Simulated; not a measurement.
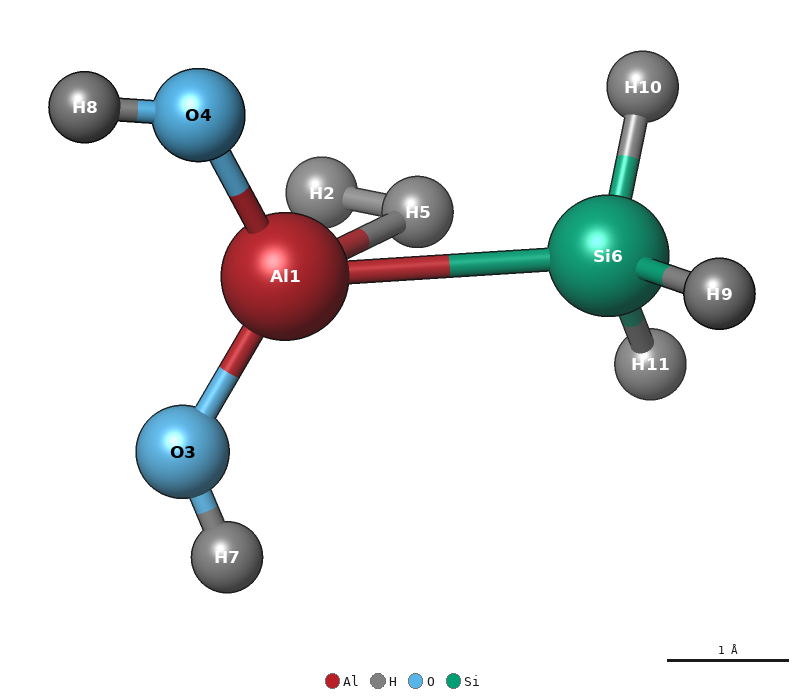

Simulated data, not a measurement (program: the program).

Orthographic view with a scale bar. Geometry: start.

Give an XYZ file in the frame of the picture: x to the right, y up, z towards the viewer, origin at the mean of the atomic positions.

```xyz
11
AlH7O2Si
Al  -0.91  -0.10   0.36
H   -0.60   0.60  -1.50
O   -1.75  -1.55   0.12
O   -1.62   1.24   1.13
H    0.19   0.44  -0.95
Si   1.77   0.07   0.01
H   -1.39  -2.42  -0.02
H   -2.57   1.31   1.29
H    2.69  -0.24   1.15
H    2.06   1.47  -0.45
H    2.12  -0.82  -1.14
```

The PBE0-D4/def2-SVP run behind this (11 atoms in its input) needed 2.3 min of wall time on 4 threads of AMD EPYC. The host was shared with other jobs. The program was a development build.
